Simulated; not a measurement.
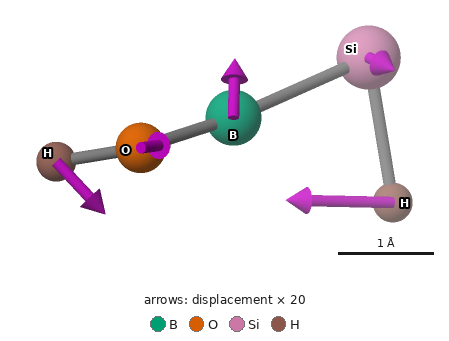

This is a relaxation of BSiH$_{2}$O (multiplicity 2). The starting structure is drawn; purple arrows show the displacements, magnified 20 times. The two geometries are superimposed by the best rigid fit.

A ball-and-stick model, seen at a tilt.

Level of theory: UKS PBE0-D4/def2-TZVP.

The input:
```yaml
crystal:
  periodic: [false, false, false]
  atoms:
    - {symbol: B, position_ang: [-0.276761, 0.452734, 0.382468]}
    - {symbol: O, position_ang: [-1.229844, 0.195328, 1.254668]}
    - {symbol: Si, position_ang: [0.987071, 0.861303, -1.018057]}
    - {symbol: H, position_ang: [-1.362927, -0.733953, 1.526995]}
    - {symbol: H, position_ang: [1.945868, 1.018673, 0.196352]}
basis:
  gaussian: {orbitals: def2-TZVP}
magnetization: {spin_polarized: true, initial_magnetization: 1}
hamiltonian: {xc: pbe0, dispersion: d4}
relax: {f_tol: 0.005, max_steps: 200}
```

Run as
```bash
dft run in.yaml --threads 2 --pin off --events-out ev --progress --plain --max-ram 4352MiB
```

> What happened in the run?

The energy falls by 0.36 kcal/mol in 6 geometry steps. The largest force component goes from 0.66 to 0.003 eV/Å. The atom that moves furthest after the best rigid fit is H5 (0.061 Å). By element the largest moves are H 0.061 Å, B 0.034 Å, O 0.030 Å, Si 0.021 Å. Some distances before and after: Si3–H5 1.555 → 1.536 Å, B1–Si3 1.930 → 1.912 Å, O2–H4 0.977 → 0.963 Å, B1–O2 1.317 → 1.305 Å.

Cost: the PBE0-D4/def2-TZVP run behind this (5 atoms in its input) took 17 s of wall time on 2 threads of Intel Xeon Platinum 8259CL. The host was shared with other jobs. The program was a development build.
